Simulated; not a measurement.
## Electronic structure of Cl₂H₂OSi in real space

The calculation's input:

```
crystal:
  periodic: [false, false, false]
  atoms:
    - { symbol: Si, position_ang: [0.051765, -0.010092, 0.229171] }
    - { symbol: H, position_ang: [0.1383, -0.064215, 1.679426] }
    - { symbol: Cl, position_ang: [2.122808, 0.060333, -0.006458] }
    - { symbol: O, position_ang: [-0.655797, 1.318476, -0.425753] }
    - { symbol: H, position_ang: [-1.496784, 1.162765, -0.86326] }
    - { symbol: Cl, position_ang: [-0.776792, -1.694367, -0.593226] }
basis:
  gaussian: { orbitals: def2-SVP }
hamiltonian:
  xc: pbe0
  dispersion: d4
relax:
  f_tol: 0.03
  max_steps: 50
output:
  orbitals: {}
```

Command:

```sh
dft run input.yaml --threads 1 --pin off --max-ram 2048MiB --backend cpu --events-out ev --progress --plain --runs-dir out
```

The fields are those of the run's last geometry, not of the input's.

These are results of an electronic-structure code, RKS PBE0-D4/def2-SVP, not measurements.

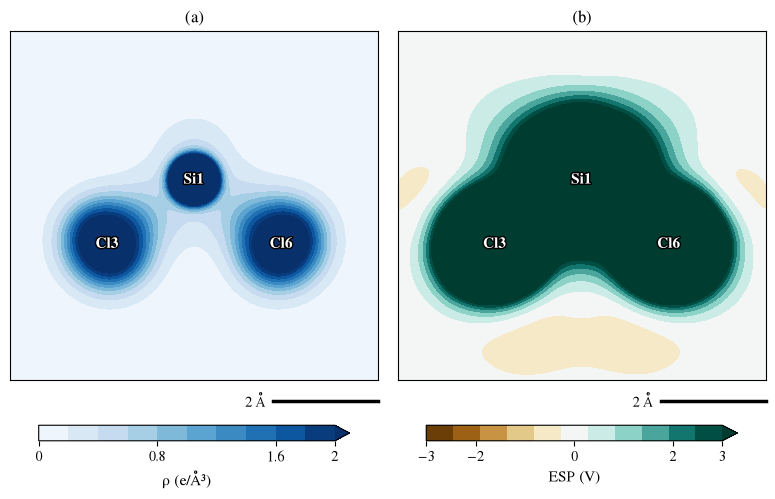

Figure 1. (a) total electron density; (b) electrostatic potential on the plane of atoms Cl3, Si1 and Cl6.

> Read the bonding off the picture.

- The plane passes through Si and Cl nuclei.
- Si–Cl (2.06 Å): the density is about 0.87 e/Å³ at the midpoint.
- In this plane, outside the dense part of the molecule, the potential is most negative (−0.4 V) near Cl3 and Cl6.

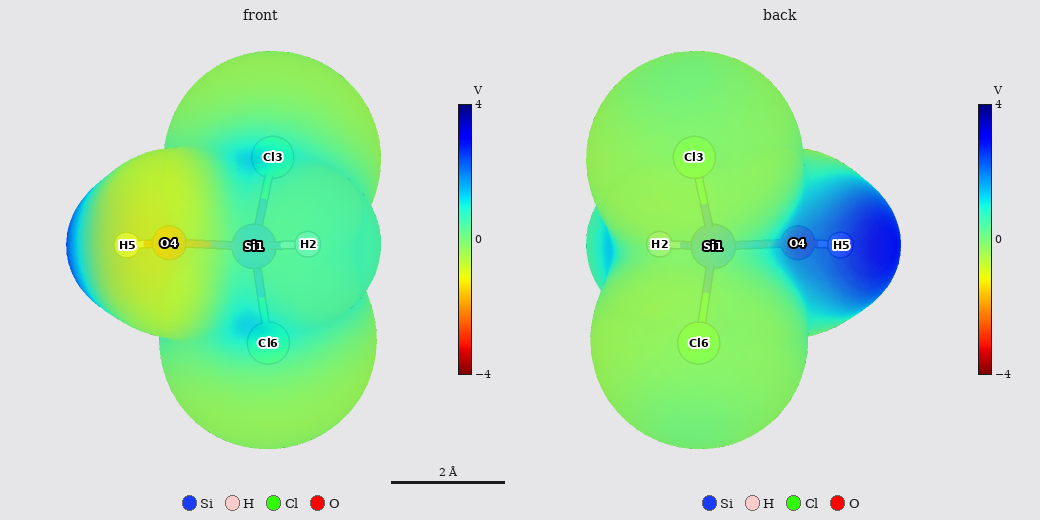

Figure 2. The molecular electrostatic potential painted on the density surface at 0.002 e/bohr³, seen from the front and from behind; the colour scale runs from red (negative) to blue (positive).

> Describe the electrostatic potential map.

The most negative region (about −1.0 V) lies over O4, the most positive (about +3.0 V) over H5. O4 is a likely acceptor of a hydrogen bond.

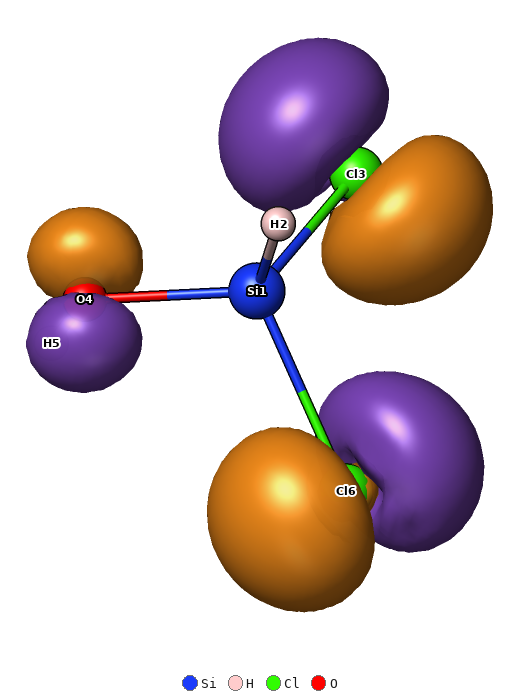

Figure 3. The HOMO at ±0.15 Å⁻³ᐟ² (orange and purple are the two phases), seen at a tilt.

> What is the character of this orbital?

By Hirshfeld shares it lies mainly on Cl3 (about 40 %), Cl6 (about 40 %) and O4 (about 10 %); largely a combination of lone pairs on Cl3, Cl6 and O4. Its energy is −9.04 eV.

The PBE0-D4/def2-SVP relaxation behind this (6 atoms in its input) took 34 s on one thread of Arm Neoverse V1, with a peak memory of 0.14 GiB. The host was shared, and the program was a development build.
